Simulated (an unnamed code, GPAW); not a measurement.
# A Pd chain with a Ti atom bridging one bond: relaxation, then transmission at several levels, part 2 of 4

Wanted: T(E) of a Pd chain with a Ti atom bridging one bond at a relaxed geometry in two programs, beside the unrelaxed structure.

GPAW 26.7.0 and the unnamed code; unnamed-code plane waves; relaxation of the junction with the lead ends held (the session's first sound run).

So far. Step 2 (Relaxation): The relaxation lowered the energy of the cell by 0.879 eV.

### Step 3. Plane-wave reference (PBE)

Plane waves give the reference curve, free of the bias of atom-centred orbitals.

This step: unnamed-code plane waves; Landauer transmission by layers, zero bias (unnamed code).

File input.yaml:

```yaml
crystal:
  lattice:
    - [9.0, 0.0, 0.0]
    - [0.0, 9.0, 0.0]
    - [0.0, 0.0, 40.2]
  atoms:
    - { symbol: Pd, position: [0.5, 0.5, 0.0310945274] }
    - { symbol: Pd, position: [0.5, 0.5, 0.0932835821] }
    - { symbol: Pd, position: [0.5, 0.5, 0.1554726368] }
    - { symbol: Pd, position: [0.5, 0.5, 0.2176616915] }
    - { symbol: Pd, position: [0.5, 0.5, 0.2798507463] }
    - { symbol: Pd, position: [0.5, 0.5, 0.342039801] }
    - { symbol: Pd, position: [0.5970137504, 0.551575533, 0.4007783223] }
    - { symbol: Pd, position: [0.4801949727, 0.4809547558, 0.4568065729] }
    - { symbol: Ti, position: [0.6002541356, 0.5595088113, 0.5000078668] }
    - { symbol: Pd, position: [0.4805348473, 0.4810559732, 0.5432564265] }
    - { symbol: Pd, position: [0.5967419372, 0.5529152136, 0.5992613142] }
    - { symbol: Pd, position: [0.5, 0.5, 0.657960199] }
    - { symbol: Pd, position: [0.5, 0.5, 0.7201492537] }
    - { symbol: Pd, position: [0.5, 0.5, 0.7823383085] }
    - { symbol: Pd, position: [0.5, 0.5, 0.8445273632] }
    - { symbol: Pd, position: [0.5, 0.5, 0.9067164179] }
    - { symbol: Pd, position: [0.5, 0.5, 0.9689054726] }
kpoints:
  mp_grid: { grid: [1, 1, 2] }
hamiltonian:
  xc: pbe
scf:
  occupations: { method: fermi_dirac, width: 0.1 }
output:
  transmission:
    leads: [[0, 1]]
    e_range: [-2, 2]
    de: 0.025
    kmesh: [1, 1]
    reduced_basis: true
  write_potential: true
  write_density: true
  volumetric_format: npy
```

Command:

```console
> dft run input.yaml --threads 4 --pin off --max-ram 8192MiB --backend cpu --events-out ev --progress --plain --runs-dir out
```

Numbers of over 12 decimals in the logs are rounded to 6 here.

Log:

```text
[...]
Crystal: 17 atoms, lattice volume = 3256.200 Å³
Basis set: ecut = 420 eV, 63571 PW (Γ)
Bands: 180, of which v1, the nominal top of the filled ones, is band 150 counted from 1 (149 counted from 0)
Symmetry: 1 space group operations
[...]
k-points: 2
[...]
SCF iter   1: F=—  HF=-114026.777741 eV  |F-HF|=—  |Δ(HF+E_count)|=         —  Δρ=6.50e-3  dr2=1.56e1  ethr=1.77e-3  ⟨swp⟩=10.5  Hψ=1746  notcnv=0  defer=3
[...]
SCF iter  18: F=-114026.171605 eV  HF=-114026.171605 eV  |F-HF|=4.44e-8  |Δ(HF+E_count)|=   2.39e-8  Δρ=1.01e-6  dr2=6.91e-8  ethr=3.33e-11  ⟨swp⟩=16.5  Hψ=1200  notcnv=0
SCF 1 converged in 18 iterations: F = -114026.171605 eV  dr2 = 6.91e-8
[...]
transmission: 51 of 306 steps passed
transmission: 102 of 306 steps passed
[...]
transmission: 306 of 306 steps passed
WARN: The output density's exchange-correlation potential varies sharply where the density is thin. Do not read a vacuum level from v_tot or v_xc, or from such a field of the output density. On a cell that repeats whose density bears no net charge and no dipole along the vacuum's axis use v_es (v_loc + v_h of the components); under efield.dipole_correction with no amplitude use v_es + v_field, which holds any externa [...]
SCF converged after 18 iterations
Free energy (F): -114026.171605 eV
[...]
Internal energy: -114024.640040 eV  (E = F + TS)
E sigma→0 (E₀):  -114025.405822 eV
Entropy (-TS):   -1.531565 eV (-90.092 meV/atom)
Fermi energy:    -3.131245 eV
[...]
--- Band table (eV) ---
  k-point 0: bands = [... 146 lower, -3.2571, -3.1884, -3.1688, -3.1522, -3.1377, -3.0997, -3.0411, -3.0322, ... 26 higher]
  k-point 1: bands = [... 146 lower, -3.3251, -3.2623, -3.1772, -3.1485, -3.1009, -3.0407, -3.0335, -3.0194, ... 26 higher]
--- Transmission ---
  basis      : 717 plane waves across, 51 finite elements along
  points     : 1, standing for a mesh of 1 x 1
  filling    : by the input's occupations and mesh, since the crystals that have channels conduct as metals do. If one of these is a semiconductor, that mesh has misplaced its level
  energies   : 161 from -2.000000 to 2.000000 eV about the Fermi level, 0.025000 eV apart; the leads are filled to 0.000000 eV, and channels, transmission and decay are at 0.000000 eV
  crystal 0  : Pd1, at the sites [0, 1], period 2.5000 Å, over 30.00 Å; its Hamiltonian steps by up to 1.8 meV
    offset         : up to 0.0000 Å between an atom of the period and one for which it stands
    filled         : 10.7 meV under the level at which it is neutral
    channels       : 4.000000e0 a spin
    conductance    : 3.8154e14 S/m² at 300 K; may be off by some 0.0 % by where its bands' edges are placed, 0.1 % from the distance to neutral
  junction   : crystal 0 to crystal 0, 0.70 to 38.40 Å
    transmission   : 9.999778e-1 a spin
    error estimate : 2.770505e-4 a spin from the reduction of the transverse basis, at the most 3.097729e-3 at -0.725000 eV
    conductance    : 9.5574e13 S/m² at 300 K (9.5660e13 on every other energy)
    error estimate : 0.1 % from the energy spacing and 0.0 % from band edges of the leads and from resonances (wavevectors taken as independent; lower de), 0.0 % from the reduction of the transverse basis, 0.0 % from the steps of its leads' Hamiltonians or their offsets (lay more layers), 0.0 % from the distance to neutral
    resistance     : 7.8417e-3 Ω µm² beyond half of each lead's own
```

Elapsed: 4.9 min, on 4 threads of Arm Neoverse N1, shared host; peak memory 5.1 GiB; 14 min of CPU time.

Reading the cycles: dr2 is the Hartree energy of the density residual (eV), the measure of convergence; HF is the Harris–Foulkes estimate of the energy, which meets the free energy F at convergence.

This step gave:

| Item | Value |
| --- | --- |
| free energy | -114026.1716 eV |
| lead level | 0 eV from the Fermi level |
| transmission at the Fermi level (one spin) | 1.0000 |
| open channels of the lead at the Fermi level (one spin) | 4 |
| step of the potential along the lead | 1.8 meV |
| offset of the lead | 0 Å |
| filling of the lead less its bulk value, in size | 10.7 meV |
| conductance | 0.9991 G₀ |

One spin. Table of transmission, zone mean by energy, zero at the Fermi level:

| energy (eV) | transmission, zone mean |
| --- | --- |
| -2.000 | 0.164 |
| -1.900 | 0.981 |
| -1.800 | 0.375 |
| -1.600 | 0.265 |
| -1.400 | 0.475 |
| -1.200 | 0.657 |
| -1.000 | 0.965 |
| -0.800 | 1.33 |
| -0.600 | 0.825 |
| -0.575 | 1.45 |
| -0.400 | 0.943 |
| -0.325 | 1.01 |
| -0.200 | 0.985 |
| 0.000 | 1.000 |
| 0.200 | 0.999 |
| 0.400 | 0.948 |
| 0.600 | 0.771 |
| 0.800 | 0.770 |
| 1.000 | 0.960 |
| 1.200 | 0.904 |
| 1.400 | 0.968 |
| 1.475 | 0.998 |
| 1.600 | 0.771 |
| 1.800 | 0.949 |
| 2.000 | 0.965 |

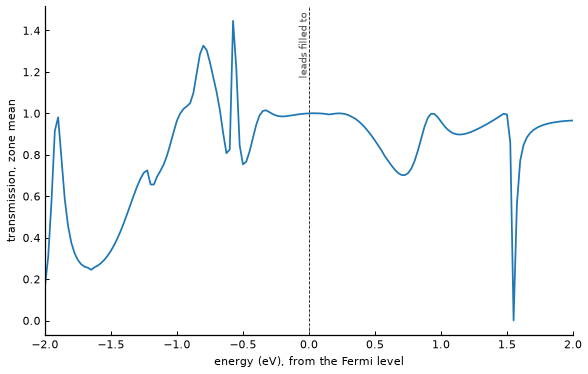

Transmission, zone mean, plotted against energy.

One spin. Open channels, zone mean against energy, zero at the Fermi level:

| energy (eV) | open channels, zone mean |
| --- | --- |
| -2.0000 | 3 |
| -1.7500 | 3 |
| -1.5000 | 3 |
| -1.2500 | 3 |
| -1.0000 | 5 |
| -0.7500 | 5 |
| -0.5000 | 4 |
| -0.2500 | 4 |
| 0.0000 | 4 |
| 0.2500 | 1 |
| 0.5000 | 1 |
| 0.7500 | 1 |
| 1.0000 | 1 |
| 1.2500 | 1 |
| 1.5000 | 1 |
| 1.7500 | 1 |
| 2.0000 | 1 |

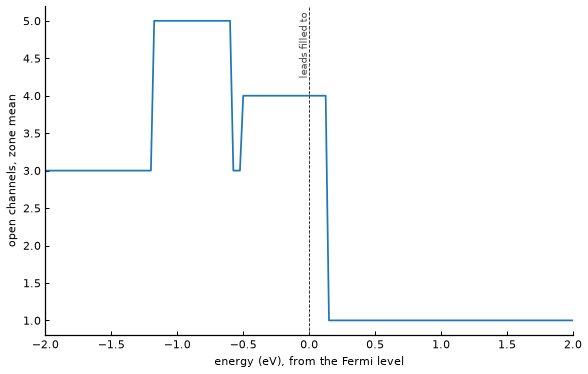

Open channels, zone mean, plotted against energy.

Crystal 0, spin -, k parallel (0, 0); distinct values, listed up to 1.5 1/Å. The Im kz of the slowest decaying states by energy, zero at the Fermi level:

| energy (eV) | decay 1 (Å⁻¹) | decay 2 (Å⁻¹) | decay 3 (Å⁻¹) | decay 4 (Å⁻¹) |
| --- | --- | --- | --- | --- |
| -2.0000 | 0.728 | 0.817 | 0.818 | 1.35 |
| -1.7500 | 0.665 | 0.700 | 0.701 | 1.33 |
| -1.5000 | 0.538 | 0.539 | 0.595 | 1.30 |
| -1.2500 | 0.232 | 0.234 | 0.514 | 1.28 |
| -1.0000 | 0.417 | 1.25 | 1.26 | 1.37 |
| -0.7500 | 0.289 | 1.23 | 1.23 | 1.34 |
| -0.5000 | 0.274 | 0.274 | 1.20 | 1.21 |
| -0.2500 | 0.522 | 1.18 | 1.18 | 1.29 |
| 0.0000 | 0.658 | 1.15 | 1.15 | 1.26 |
| 0.2500 | 0.118 | 0.118 | 0.142 | 0.753 |
| 0.5000 | 0.205 | 0.205 | 0.266 | 0.826 |
| 0.7500 | 0.255 | 0.255 | 0.347 | 0.884 |
| 1.0000 | 0.289 | 0.289 | 0.411 | 0.933 |
| 1.2500 | 0.311 | 0.311 | 0.464 | 0.974 |
| 1.5000 | 0.324 | 0.324 | 0.508 | 0.958 |
| 1.7500 | 0.329 | 0.329 | 0.547 | 0.921 |
| 2.0000 | 0.327 | 0.327 | 0.581 | 0.884 |

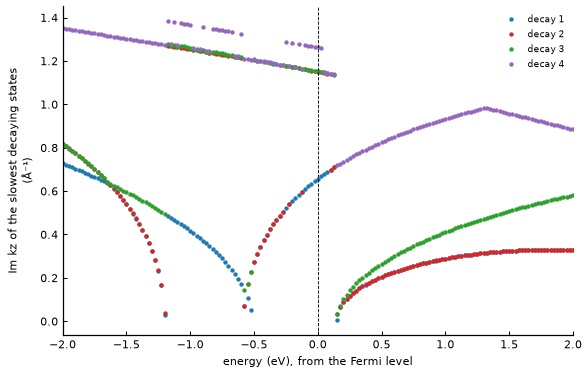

Im kz of the slowest decaying states against energy.

Crystal 0, spin -, k parallel (0, 0). Table of Re kz of states that move upwards by energy, zero at the Fermi level:

| energy (eV) | channel 1 (Å⁻¹) | channel 2 (Å⁻¹) | channel 3 (Å⁻¹) | channel 4 (Å⁻¹) | channel 5 (Å⁻¹) |
| --- | --- | --- | --- | --- | --- |
| -2.000 | -0.780 | -0.780 | 0.603 | - | - |
| -1.500 | -0.615 | -0.615 | 0.689 | - | - |
| -1.000 | -0.470 | -0.470 | 0.492 | 0.493 | 0.783 |
| -0.500 | -0.325 | -0.324 | 0.0804 | 0.899 | - |
| 0.000 | -0.141 | -0.140 | 0.426 | 1.08 | - |
| 0.500 | 0.584 | - | - | - | - |
| 1.000 | 0.695 | - | - | - | - |
| 1.500 | 0.781 | - | - | - | - |
| 2.000 | 0.853 | - | - | - | - |

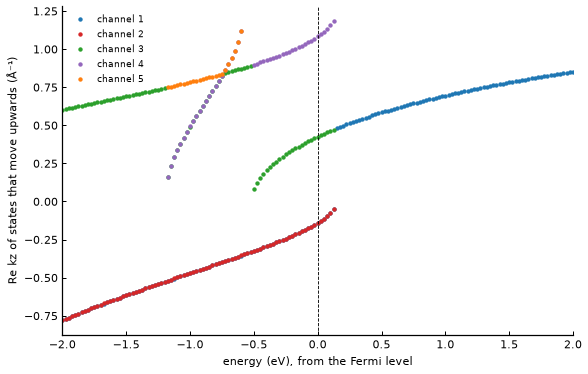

Re kz of states that move upwards against energy.

The electrostatic potential energy of an electron (with the applied field's), less the Fermi level, planar mean oscillates, so the rows of the table below give means over windows of 2.38 Å about each position, cut where the curve ends. Its first 14 maxima inside the range that stand out by 2 % of the span (Å: eV): 2.5: 5.04, 5.1: 5.03, 7.4: 5.02, 10.0: 5.00, 12.5: 4.93, 14.9: 4.65, 17.1: 4.21, 19.2: 2.96, 21.0: 2.97, 23.1: 4.21, 25.3: 4.65, 27.7: 4.93, 30.2: 5.00, 32.8: 5.02. Its first 14 minima: 1.2: 3.42, 3.7: 3.41, 6.3: 3.39, 8.8: 3.39, 11.3: 3.35, 13.7: 3.23, 16.1: 2.99, 18.5: 2.29, 20.1: 2.14, 21.7: 2.29, 24.1: 2.99, 26.5: 3.23, 28.9: 3.35, 31.4: 3.39.

Table of electrostatic potential energy of an electron (with the applied field's), less the Fermi level, planar mean by z; means over each step:

| z (Å) | electrostatic potential energy of an electron (with the applied field's), less the Fermi level, planar mean (eV) |
| --- | --- |
| 1.19 | 4.25 |
| 3.57 | 4.25 |
| 5.95 | 4.25 |
| 8.33 | 4.24 |
| 10.71 | 4.22 |
| 13.09 | 4.14 |
| 15.47 | 3.87 |
| 17.85 | 3.24 |
| 20.23 | 2.59 |
| 22.61 | 3.32 |
| 24.99 | 3.89 |
| 27.37 | 4.18 |
| 29.75 | 4.25 |
| 32.13 | 4.27 |
| 34.51 | 4.27 |
| 36.89 | 4.27 |
| 39.27 | 4.10 |

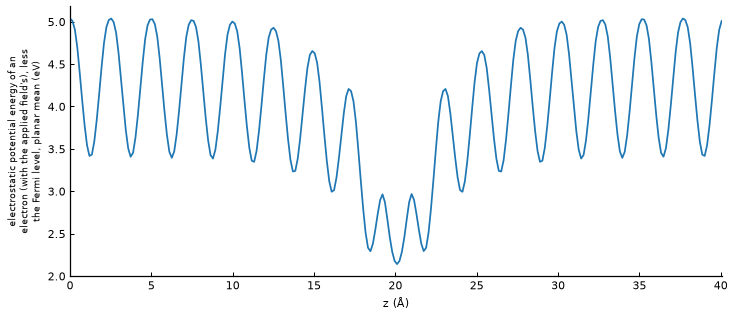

Electrostatic potential energy of an electron (with the applied field's), less the Fermi level, planar mean, plotted against z.

The valence density, planar mean oscillates, so the rows of the table below give means over windows of 2.46 Å about each position, cut where the curve ends. Its first 14 maxima inside the range that stand out by 2 % of the span (Å: e/Å³): 1.2: 0.210, 3.7: 0.211, 6.3: 0.212, 8.8: 0.211, 11.3: 0.209, 13.7: 0.210, 16.1: 0.211, 18.3: 0.212, 20.1: 0.138, 21.9: 0.212, 24.1: 0.211, 26.5: 0.210, 28.9: 0.209, 31.4: 0.211. Its first 14 minima: 2.5: 0.0149, 5.1: 0.0151, 7.4: 0.0150, 10.0: 0.0149, 12.5: 0.0149, 14.9: 0.0171, 17.3: 0.0206, 19.4: 0.0391, 20.8: 0.0390, 22.9: 0.0206, 25.3: 0.0172, 27.7: 0.0149, 30.2: 0.0149, 32.8: 0.0150.

Table of valence density, planar mean by z; means over each step:

| z (Å) | valence density, planar mean (e/Å³) |
| --- | --- |
| 1.23 | 0.0901 |
| 3.69 | 0.0901 |
| 6.15 | 0.0901 |
| 8.61 | 0.0901 |
| 11.07 | 0.0901 |
| 13.53 | 0.0905 |
| 15.99 | 0.0920 |
| 18.45 | 0.1000 |
| 20.91 | 0.118 |
| 23.37 | 0.102 |
| 25.83 | 0.0936 |
| 28.29 | 0.0892 |
| 30.75 | 0.0890 |
| 33.21 | 0.0887 |
| 35.67 | 0.0887 |
| 38.13 | 0.0882 |

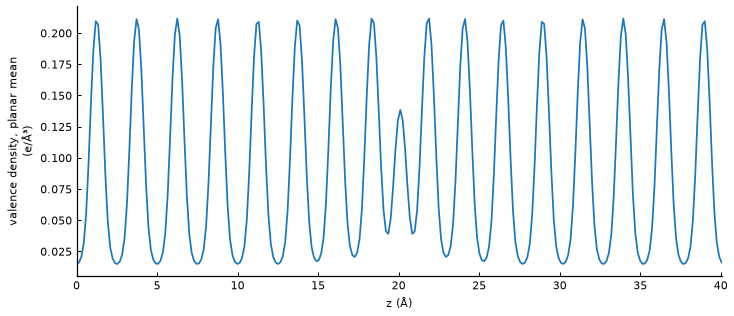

Valence density, planar mean, plotted against z.

T at the Fermi level is 1.000 of 4 open channels a spin.

[end of part 2 of 4]

[Logs are printed without paths, hosts, clocks, repeated set-up lines and the standing remarks that a program may print on its own settings, such as how far it seeks lower states.]

[Hosts, paths, dates, database ids (printed as entryN), source tags and the programs' standing remarks are cut or masked in the printed files.]
